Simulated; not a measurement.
# 2H-GdCl₂ monolayer: how its atoms lie

2H-GdCl₂ monolayer; a = 3.768 Å in the plane. This is the relaxed structure, by PBE with D3(BJ) dispersion.

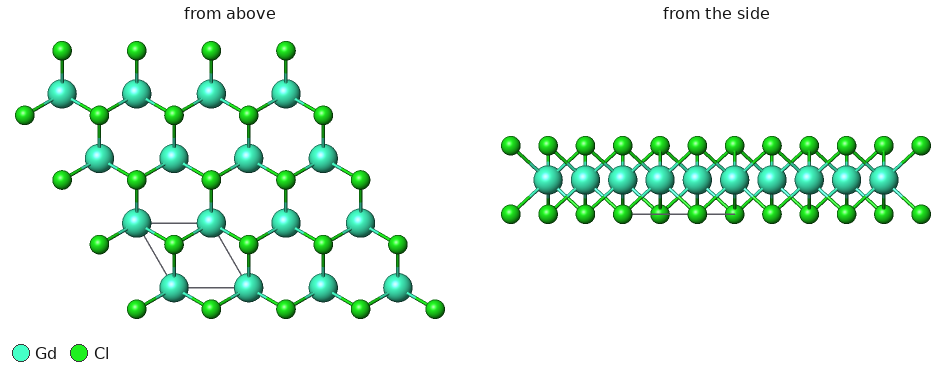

From bottom to top the planes hold Cl, Gd, Cl, and the layer measures 3.46 Å from the lowest to the highest nuclei. Each Gd has six Cl neighbours, 2.78 Å away, at the corners of a trigonal prism. Seen from above, the lower neighbours of Gd hide right under the upper ones, as in any trigonal prism that stands upright.

Cost of the run (cell relaxation, PBE-D3(BJ), spin-polarised, GdCl2, 3 atoms, k-mesh 12×12×1, cutoff 420 eV): 4.8 min of wall time on 2 threads of Arm Neoverse N1, shared host.
